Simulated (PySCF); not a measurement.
**SiF$_{6}$ (charge −2): excited-state calculation**

System: SiF$_{6}$, charge −2.
Method: TDDFT wB97X-D/def2-SVPD, vertical, IEF-PCM chloroform (non-equilibrium linear response), core orbitals frozen in the response (PySCF 2.14.0).

The geometry comes from this level: PBE0-D3(BJ)/def2-SVP. It belongs to a series of runs on one base structure; here: solvent chloroform.

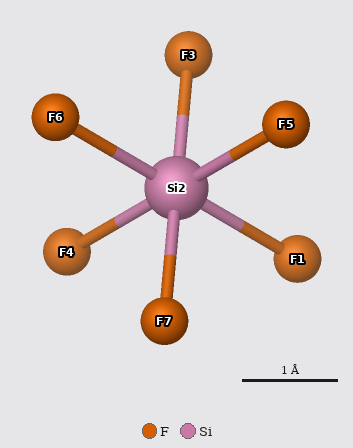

Fig. 1: The structure as given in the input (ball-and-stick view, seen at a tilt; atoms are numbered from 1 in the order of the input). Bond lengths as drawn: F–Si 1.72 Å.

The input
```
{"job": {"kind": "uv", "xc": "wB97X-D", "basis": "def2-SVPD", "solvent": "chloroform", "nstates": 6, "ntriplets": 0}, "charge": -2, "multiplicity": 1}
F      0.497913    -0.619426    -1.555495
Si     0.235758    -0.051440     0.048938
F      1.755044     0.758193     0.011243
F     -0.531782     1.358799    -0.574692
F      1.003159    -1.462029     0.672316
F     -0.026403     0.516391     1.653287
F     -1.283493    -0.861225     0.086943
```

The first line tells a small driver script what to run in PySCF; the rest is the geometry in Å.

Run on 1 CPU thread, shared host.

Run as:
```bash
OMP_NUM_THREADS=1 python <driver script> task.json out
```

What the program printed
```
coarse grid: 8144 points
cycle   1  E = -888.1066282030  dE = -8.065e-02  |g| = 1.206e+00  |ddm| = 3.527e+00
cycle   2  E = -888.0992184104  dE =  7.410e-03  |g| = 1.326e+00  |ddm| = 2.866e+00
cycle   3  E = -888.3514863496  dE = -2.523e-01  |g| = 2.915e-02  |ddm| = 9.757e-01
cycle   4  E = -888.3517852922  dE = -2.989e-04  |g| = 9.365e-03  |ddm| = 1.173e-01
cycle   5  E = -888.3518005962  dE = -1.530e-05  |g| = 2.001e-03  |ddm| = 2.647e-02
cycle   6  E = -888.3518013410  dE = -7.448e-07  |g| = 3.974e-04  |ddm| = 8.365e-03
final grid: 81552 points
cycle   7  E = -888.4553906129  dE = -5.401e-05  |g| = 1.206e-02  |ddm| = 1.242e-01
cycle   8  E = -888.4553893598  dE =  1.253e-06  |g| = 1.317e-02  |ddm| = 2.520e-02
cycle   9  E = -888.4554141874  dE = -2.483e-05  |g| = 3.635e-04  |ddm| = 9.502e-03
cycle  10  E = -888.4554142144  dE = -2.701e-08  |g| = 1.462e-04  |ddm| = 2.607e-03
cycle  11  E = -888.4554142176  dE = -3.271e-09  |g| = 4.784e-05  |ddm| = 4.821e-04
cycle  12  E = -888.4554142180  dE = -3.761e-10  |g| = 9.338e-06  |ddm| = 1.181e-04
```

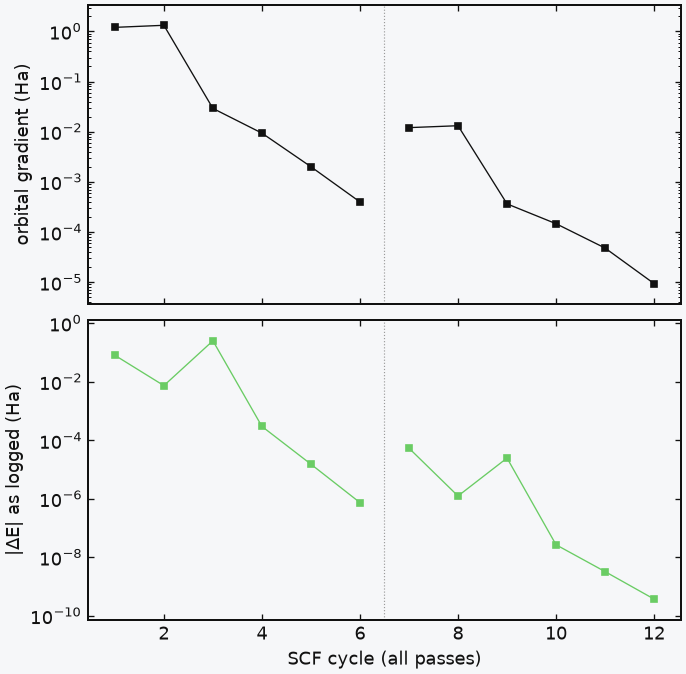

Fig. 2: Convergence of the self-consistent field: orbital gradient and size of the energy change against the SCF cycle. The dotted line marks the change from a coarse to the final integration grid. The first 6 cycles use a coarse grid, the final grid takes over at cycle 7, and the field converges after 12 cycles in all.

```
converged SCF energy = -888.4554142180

Static polarisability (au): isotropic 44.216, principal 44.202 44.214 44.232

Singlet excitations
state   eV       nm        f      main configurations
  1   8.8420    140.2   0.00000   H->L 0.86
  2   8.8422    140.2   0.00000   H-1->L 0.86
  3   8.8431    140.2   0.00000   H-2->L 0.89
  4   9.4602    131.1   0.00001   H-4->L 0.40, H-3->L 0.31, H-2->L+2 0.10
  5   9.4604    131.1   0.00003   H-3->L 0.40, H-4->L 0.30
  6   9.4619    131.0   0.00000   H-5->L 0.70
```

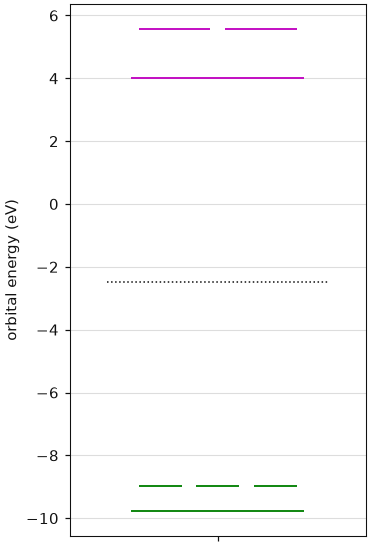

Fig. 3: Orbital energies near the frontier; the dotted line parts filled from empty levels, and levels within 0.02 eV of each other stand side by side. Highest filled −8.96 eV, lowest empty 4.01 eV, 12.97 eV apart.

Summary

```tsv
quantity	value
outcome	converged
total energy	−888.455414 hartree
HOMO	−8.96 eV
LUMO	4.01 eV
mean polarisability	44.22 a.u.
lowest excitation	8.84 eV
wall time	43 s
peak memory	0.77 GiB
```

Hardware used: one thread of Intel Xeon at 2.5 GHz. The machine was shared with other jobs.
